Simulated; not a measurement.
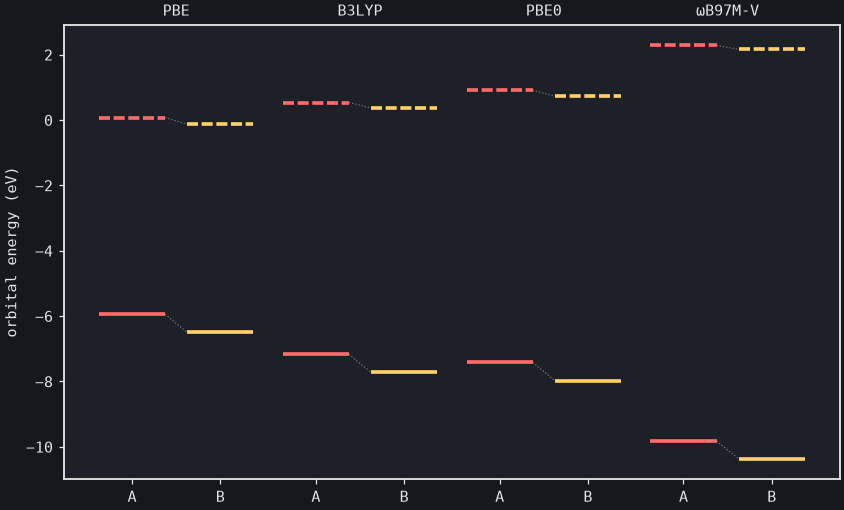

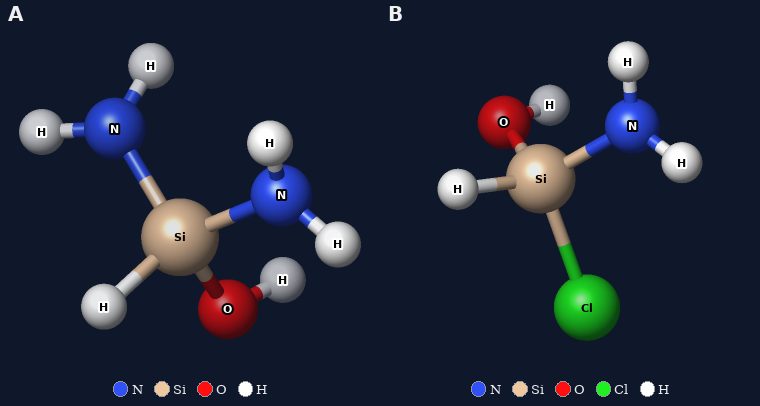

One change: A, SiN₂H₆O (SMILES N[SiH](N)O), becomes B, SiNH₄OCl (SMILES N[Si@@H](O)Cl). NH₂ on Si is replaced by Cl. HOMO (solid) and LUMO (dashed) computed in def2-TZVPP at PBE0-D4/def2-TZVP geometries, both minima by their frequencies, gas phase. Empty levels above zero depend strongly on the basis.

**What does the change do to HOMO and LUMO?**

PBE: the HOMO falls by 0.55 eV, the LUMO falls by 0.20 eV, and the separation goes from 6.02 to 6.37 eV. B3LYP: the HOMO falls by 0.55 eV, the LUMO falls by 0.17 eV, and the separation goes from 7.71 to 8.09 eV. PBE0: the HOMO falls by 0.56 eV, the LUMO falls by 0.18 eV, and the separation goes from 8.33 to 8.71 eV. ωB97M-V: the HOMO falls by 0.54 eV, the LUMO falls by 0.12 eV, and the separation goes from 12.11 to 12.53 eV.

**Do the functionals agree on the effect?**

They agree on the direction for both levels; the HOMO shift lies between −0.56 and −0.54 eV and the LUMO shift between −0.20 and −0.12 eV, while the separations themselves differ by up to 6.2 eV between functionals.
